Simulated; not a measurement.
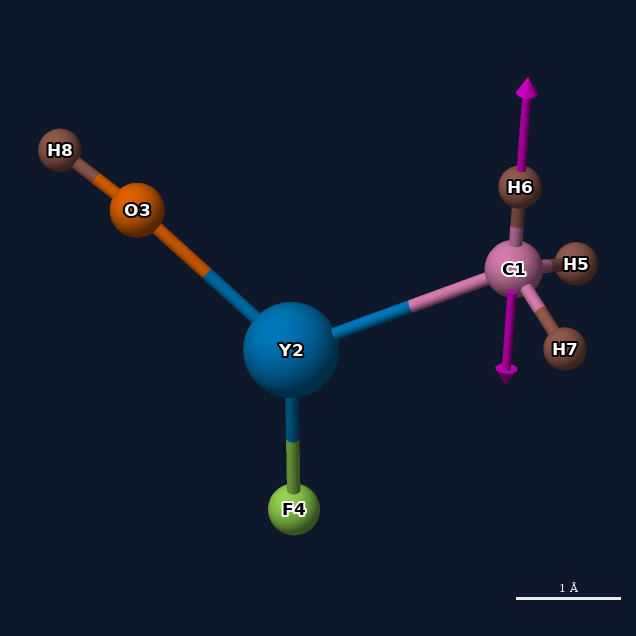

Arrows show the forces on the atoms, 0.09 Å of arrow for 1 eV/Å; forces under a tenth of the largest aren't drawn. Charge 0, singlet. Level of theory: PBE0-D4/def2-TZVP.

Along which bond is the force strongest?

Answer. C1–H6, now 0.901 Å: the forces push its atoms apart, so a first step downhill lengthens it.

List the force components in the frame of the picture (x right, y up, z towards the viewer), in eV/Å.

```csv
atom,Fx,Fy,Fz
C1,−0.75,−10.02,−5.43
Y2,0.00,0.00,0.00
O3,0.00,0.00,0.00
F4,0.00,0.00,0.00
H5,0.00,0.00,0.00
H6,0.75,10.01,5.43
H7,0.00,0.00,0.00
H8,0.00,0.00,0.00
```

Time and hardware: the run behind this (8 atoms in its input) took 79 s on 4 threads (processor not recorded). The program was a development build.
